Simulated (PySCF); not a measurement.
Atomic calculation, with input and output: C

C, configuration 1s2 2s2 2p1 3d1, multiplicity 3. Computed at this level: unrestricted HF, def2-QZVPPD, non-relativistic, point nucleus (PySCF).

**The input**
```python
from pyscf import gto, scf, dft, mp, cc
import basis_set_exchange as bse
mol = gto.M(atom="C 0 0 0", charge=0, spin=2, symmetry="D2h",
            basis=gto.basis.parse(bse.get_basis("def2-QZVPPD", elements=["C"], fmt="nwchem")))
mf = scf.UHF(mol)
mf.irrep_nelec = {'Ag': (2, 2), 'B2g': (1, 0), 'B2u': (1, 0)}
mf.kernel()
```

The script is an equivalent of what the driver set up; the driver started from orbitals of its own, so the log can be shorter than this script's would be, and it computed the properties (radii, ⟨L²⟩, response) afterwards. It held the occupations shell by shell, which the script's counts by irreducible representation don't always enforce.

Hardware: 1 CPU thread, shared host.

**Log (extracts)**
```
damping factor = 0
level_shift factor = 0
DIIS = <class 'pyscf.scf.diis.CDIIS'>
diis_start_cycle = 1
diis_space = 10
diis_damp = 0
SCF conv_tol = 1e-09
SCF conv_tol_grad = None
number electrons alpha = 4  beta = 2
cycle= 1 E= -37.2765474996454  delta_E= -0.00371  |g|= 0.0236  |ddm|= 0.0304
cycle= 2 E= -37.2768717121619  delta_E= -0.000324  |g|= 0.00711  |ddm|= 0.00953
cycle= 3 E= -37.2769072523952  delta_E= -3.55e-05  |g|= 0.000329  |ddm|= 0.00444
cycle= 4 E= -37.2769073482953  delta_E= -9.59e-08  |g|= 3.37e-05  |ddm|= 0.000385
cycle= 5 E= -37.2769073497918  delta_E= -1.5e-09  |g|= 8.35e-06  |ddm|= 7.66e-05
cycle= 6 E= -37.2769073498808  delta_E= -8.9e-11  |g|= 7.84e-07  |ddm|= 2.09e-05
converged SCF energy = -37.2769073498808  <S^2> = 2.0059453  2S+1 = 3.003961
```

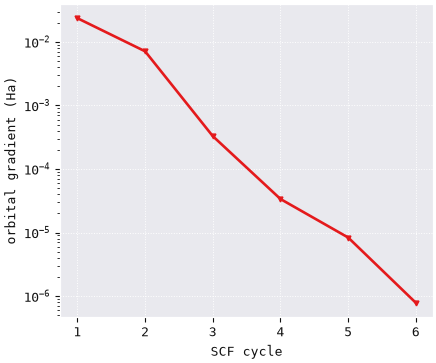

*Convergence: orbital gradient against the SCF cycle.*

The residual falls at every step. It goes from 0.024 to 7.8×10⁻⁷ in 6 steps.

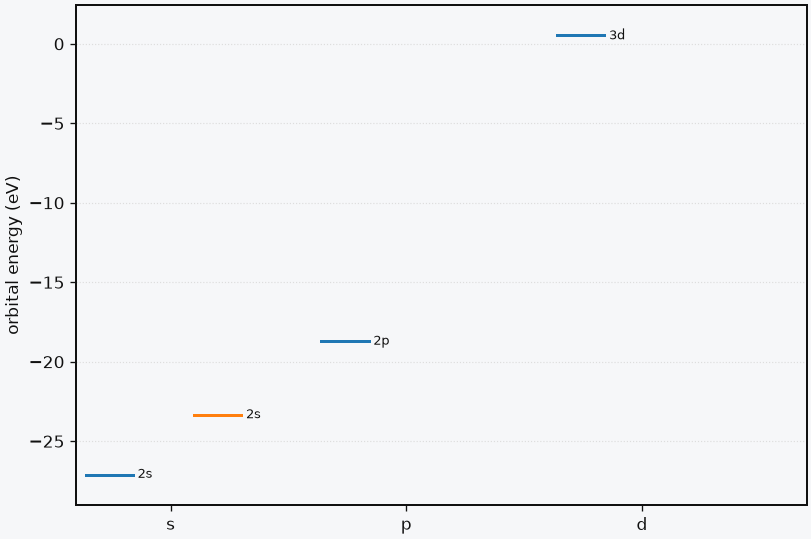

*Orbital energies of the mean field, from the top down to −27.1 eV, by angular momentum, α spin at the left of each column and β at the right; ×n counts the orbitals under one label. Empty levels that the record names by l alone aren't drawn.*

The highest filled orbital is 3d α at 0.533 eV, the lowest empty one p α at −3.91 eV. A filled level above zero isn't a property of the atom (see the remarks).

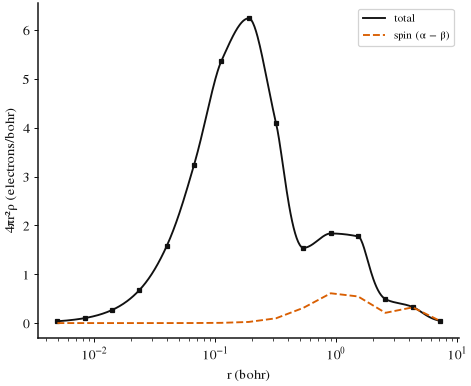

*Spherically averaged radial density 4πr²ρ of the mean field and its spin part; markers are the stored points, which are sparse, and the line is a monotone interpolation between them.*

The largest stored value is 6.24 electrons/bohr at r = 0.19 bohr. Root-mean-square radii of the shells: 1s 0.311, 2s 1.62, 2p 1.65, 3d 4.82 bohr. That of 3d is set by the basis, since the level lies above zero.

**Summary**

- outcome: converged; a filled orbital lies above zero
- total energy: −37.276907 hartree
- kinetic energy: 37.530255 hartree
- −E/T (1 by the virial theorem at the basis-set limit): 0.9932
- ⟨S²⟩: 2.006
- ⟨L²⟩: 8.02
- SCF iterations: 6
- CPU time: 0.85 s (integrals apart)

**Remarks**

The highest filled orbital (3d, 0.533 eV) lies above zero. In Hartree–Fock a filled orbital of a neutral or positive species feels an attractive Coulomb tail and is bound, so this shows that the basis lacks functions of the right size for that shell. Its level and radius, and the total energy, are faults of the basis and not properties of the atom. The driver held the occupations shell by shell, and empty p levels lie below the filled 3d. This is not the ground configuration of the species. ⟨L²⟩ departs from that of the intended term, so the determinant mixes terms.
